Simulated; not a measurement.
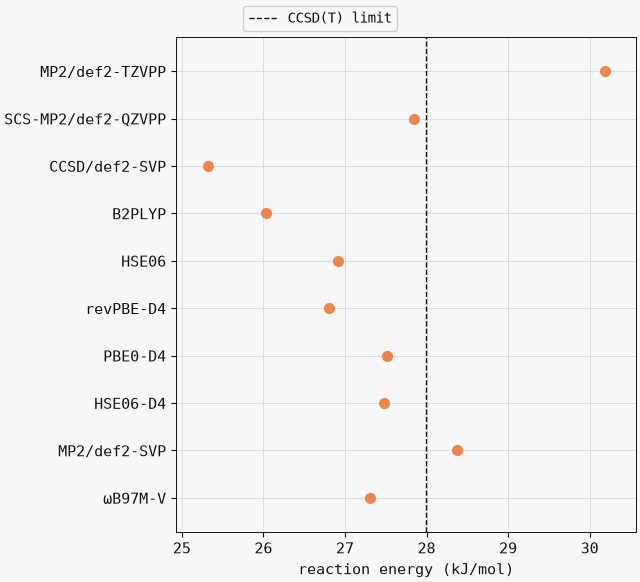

Electronic reaction energy of C₃H₇Cl (CCCCl) + CH₃F₂NO (NC(O)(F)F) → C₂H₅F₂NO (CNC(O)(F)F) + C₂H₅Cl (CCCl) (SMILES in brackets) at several levels (functionals in def2-TZVPP unless a basis is named), isolated molecules at PBE0-D4 triple-zeta geometries, minima by their frequencies, no zero-point or thermal terms. The line is frozen-core CCSD(T) at the basis limit (MP2 extrapolated from triple and quadruple zeta, plus CCSD(T) less MP2 in a smaller set). B2PLYP holds a correlation term that converges slowly with the basis, so part of the distance to the limit is basis error. No dispersion term is added to B2PLYP and HSE06. The distance of MP2/def2-TZVPP, SCS-MP2/def2-QZVPP, CCSD/def2-SVP and MP2/def2-SVP to the limit includes basis error.

Which level comes closest to the line (CCSD(T) limit), and which misses most?

Closest SCS-MP2/def2-QZVPP (27.8 kJ/mol), against 28.0 kJ/mol; farthest CCSD/def2-SVP (25.3 kJ/mol).

What range do the values span, the line included?

From 25.3 kJ/mol (CCSD/def2-SVP) to 30.2 kJ/mol (MP2/def2-TZVPP).

Known limits of this run: one conformer of each flexible molecule.
